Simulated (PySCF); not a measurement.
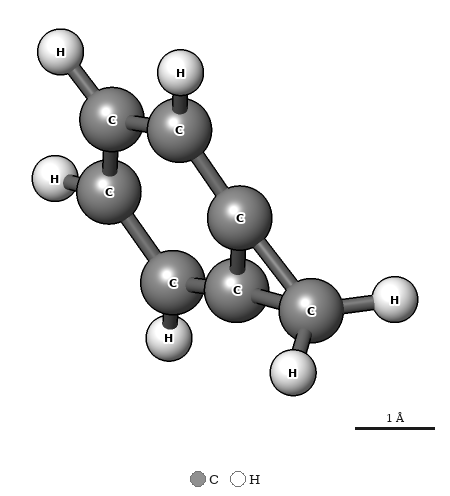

*The structure (ball-and-stick view, seen at a tilt).*

Bond lengths as drawn: C–C 1.36 to 1.49 Å and C–H 1.08 Å.

**Run report: C7H6, NMR shielding calculation**

System: C7H6 (1,3,5-norcaratriene), SMILES c1ccc2c(c1)C2.
Method: GIAO WP04/3-21G NMR shielding, non-relativistic, gas phase (PySCF 2.14.0).

The geometry comes from this level: GFN2-xTB. It belongs to a series of runs on one base structure; here: WP04/3-21G; grid level 1. Figures and captions count atoms from 1; the log counts them from 0 in places.

## Input
```
{"job": {"kind": "nmr", "xc": "WP04", "basis": "3-21G", "pop": true, "grid": 1}, "charge": 0, "multiplicity": 1}
C     -1.535720     0.594962    -0.078912
C     -1.452325    -0.765575     0.149765
C     -0.223207    -1.450969     0.247018
C      0.845923    -0.633055     0.091583
C      0.762713     0.724828    -0.136975
C     -0.398961     1.415513    -0.235392
C      2.121163     0.121222    -0.053641
H     -2.512719     1.051753    -0.139761
H     -2.366882    -1.330027     0.259074
H     -0.181871    -2.514973     0.427224
H     -0.488018     2.476990    -0.413304
H      2.700822     0.003372    -0.963077
H      2.724694     0.306444     0.828671
```

The first line tells a small driver script what to run in PySCF; the rest is the geometry in Å.

Run on 1 CPU thread, shared host.

Launched with:
```bash
OMP_NUM_THREADS=1 python <driver script> task.json out
```

## The program's output
```
final grid: 51096 points
cycle   1  E = -275.4022771045  dE =  1.155e+00  |g| = 4.060e-01  |ddm| = 4.256e+00
cycle   2  E = -275.4088208450  dE = -6.544e-03  |g| = 3.718e-01  |ddm| = 1.123e+00
cycle   3  E = -275.4481154841  dE = -3.929e-02  |g| = 3.276e-02  |ddm| = 6.583e-01
cycle   4  E = -275.4482706104  dE = -1.551e-04  |g| = 2.336e-02  |ddm| = 7.960e-02
cycle   5  E = -275.4484208616  dE = -1.503e-04  |g| = 5.939e-03  |ddm| = 3.665e-02
cycle   6  E = -275.4484306394  dE = -9.778e-06  |g| = 1.645e-03  |ddm| = 1.021e-02
cycle   7  E = -275.4484313669  dE = -7.275e-07  |g| = 4.728e-05  |ddm| = 1.954e-03
cycle   8  E = -275.4484313670  dE = -9.084e-11  |g| = 4.652e-05  |ddm| = 1.416e-04
cycle   9  E = -275.4484313676  dE = -5.608e-10  |g| = 3.262e-06  |ddm| = 5.318e-05
converged SCF energy = -275.4484313676

GIAO shielding tensors (ppm)
atom      isotropic    diamagn.    paramagn.     s11        s22        s33       span
  0 C       86.463     252.333    -165.869      4.862     68.707    185.821    180.959
  1 C       86.498     252.357    -165.858      4.897     68.744    185.855    180.958
  2 C       99.357     254.141    -154.784     38.620     69.859    189.592    150.972
  3 C       87.864     263.255    -175.391    -32.397     64.248    231.741    264.138
  4 C       87.878     263.271    -175.392    -32.397     64.267    231.766    264.163
  5 C       99.347     254.145    -154.798     38.616     69.854    189.571    150.956
  6 C      176.334     253.760     -77.426    152.233    170.430    206.341     54.108
  7 H       26.489      30.958      -4.469     23.657     27.472     28.338      4.681
  8 H       26.489      30.956      -4.467     23.656     27.473     28.336      4.680
  9 H       26.670      30.832      -4.162     23.710     27.054     29.246      5.536
 10 H       26.670      30.832      -4.162     23.711     27.053     29.246      5.535
 11 H       29.768      31.011      -1.243     25.826     26.397     37.081     11.255
 12 H       29.775      31.002      -1.227     25.828     26.394     37.104     11.276
```

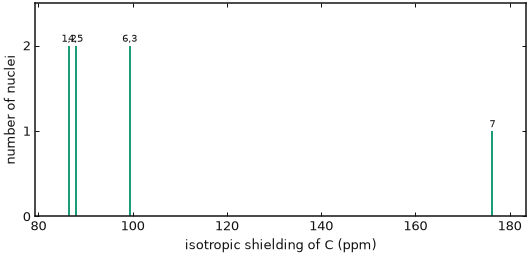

*Isotropic shieldings of the carbon nuclei in this fixed geometry, labelled by atom number; shielding grows to the right, so chemical shift grows to the left.*

The least shielded is C1 (86.5 ppm), the most shielded C7 (176.3 ppm).

## Summary

| quantity | value |
| --- | --- |
| outcome | converged |
| total energy | −275.448431 hartree |
| HOMO | −7.90 eV |
| LUMO | −2.04 eV |
| dipole moment | 0.07 D |
| isotropic shielding, C | 86.5 to 176.3 ppm |
| isotropic shielding, H | 26.5 to 29.8 ppm |
| wall time | 13 s |
| peak memory | 0.82 GiB |

Settings chosen away from the usual ones: WP04/3-21G; grid level 1.
